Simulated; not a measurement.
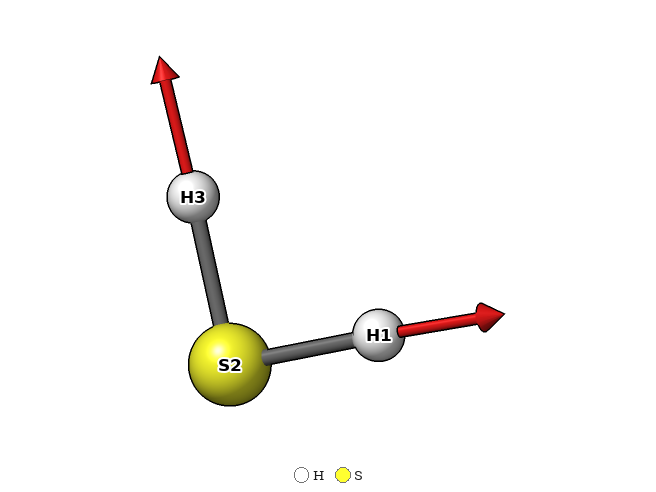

The arrows show one normal mode. Harmonic vibrations computed with RKS PBE0-D4/def2-TZVP at a stationary point of the same level.

What kind of motion is it?

Mostly in-phase stretching of 2 S–H bonds.

At what wavenumber does it lie?

2724 cm⁻¹; it is mode 2 of 3 counted from the lowest.

Cost: a run of the PBE0-D4/def2-TZVP vibrational analysis behind this (3 atoms in its input) took 0.7 s of wall time on 4 threads of Arm Neoverse V2. The host was shared with other jobs. The program was a development build.
